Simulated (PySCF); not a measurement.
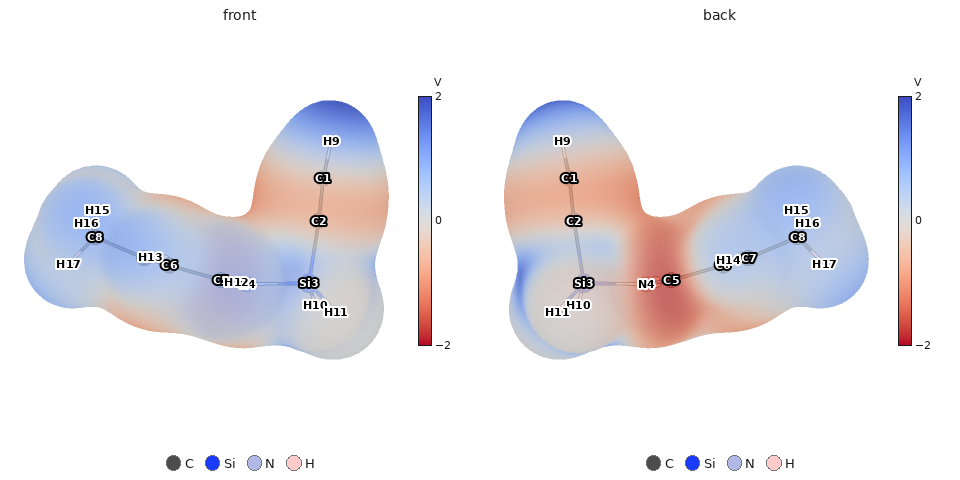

The picture shows: C6H9NSi (SMILES C#C[SiH2]/N=C/C=C/C). The molecular electrostatic potential painted on the density surface at 0.002 e/bohr³, seen from the front and from behind; red is negative and blue positive.

Geometry: GFN2-xTB, MD frame at 250 fs, 300 K.

The calculation used PBE0/pcSseg-1, SCF density, gas phase, non-relativistic in PySCF 2.14.0.

```xyz
17

C    -3.2241    2.2995   -0.2499
C    -3.2031    1.1011   -0.1530
Si   -3.0934   -0.6659    0.1943
N    -1.3561   -0.8353    0.2096
C    -0.5679   -0.8018   -0.7676
C     0.9126   -0.5106   -0.6316
C     1.5642   -0.3449    0.5077
C     2.9783    0.1295    0.6702
H    -3.3302    3.3523   -0.6238
H    -3.3994   -1.2410    1.5514
H    -3.8376   -1.4120   -0.8714
H    -0.9270   -0.8344   -1.8349
H     1.5360   -0.3503   -1.5642
H     0.9255   -0.3416    1.4333
H     2.9417    0.9030    1.4541
H     3.3350    0.4763   -0.3340
H     3.6450   -0.6777    1.0035
```

### Describe the electrostatic potential map.

The most negative region (about −1.6 V, or −37 kcal/mol for a unit charge) lies over N4, the most positive (about +1.7 V, or +39 kcal/mol for a unit charge) over H9. N4 is a likely acceptor of a hydrogen bond.

The PBE0/pcSseg-1 NMR shielding run behind this (17 atoms in its input) took 92 s of wall time on one thread (processor not recorded).
